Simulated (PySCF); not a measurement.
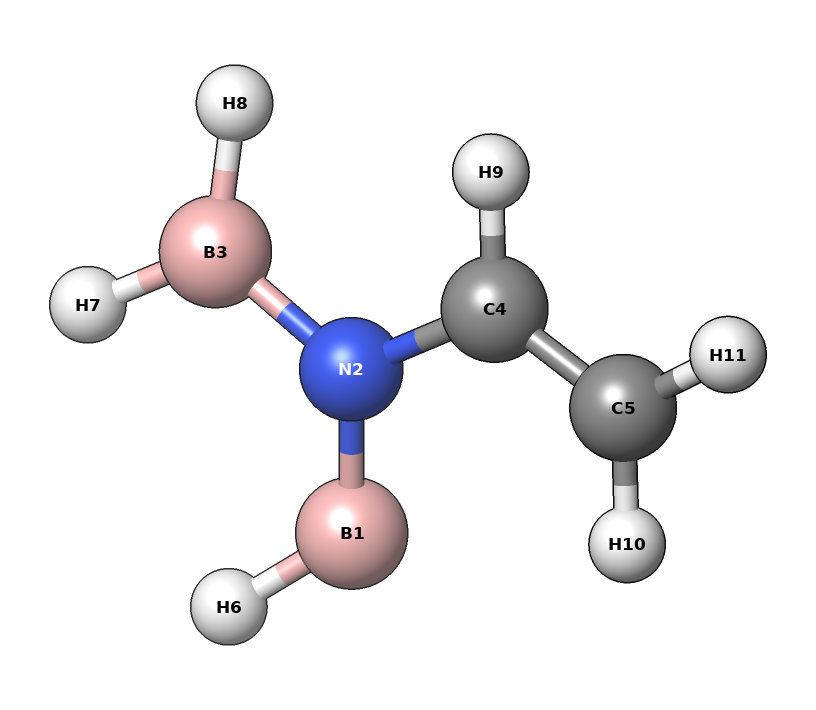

The species is neutral and a spin doublet. Computed geometry: GFN2-xTB optimisation. No frequency run is at hand to confirm it as a minimum. Properties computed with UKS B3LYP, pcH-1 on B C H N, non-relativistic (PySCF 2.14.0).

Give the isotropic hyperfine couplings (Fermi-contact term alone) of B1, N2, B3, C4, C5, H6, H7, H8, H9, H10, H11.

```csv
atom,isotope,a_iso (MHz)
B1,11B,412.0
N2,14N,1.4
B3,11B,31.3
C4,13C,25.2
C5,13C,11.2
H6,1H,98.5
H7,1H,3.6
H8,1H,13.7
H9,1H,−2.4
H10,1H,2.7
H11,1H,2.2
```

The geometry is semi-empirical. Around B such bond lengths and angles can be off by a tenth of an ångström or more and by several degrees, and values that hang on the shape move with them.

Time and hardware: the PySCF run behind this (11 atoms in its input) took 22 s (wall time) on one thread of Arm Neoverse V1, with a peak memory of 0.66 GiB. The host was shared with other jobs, which can slow a run.
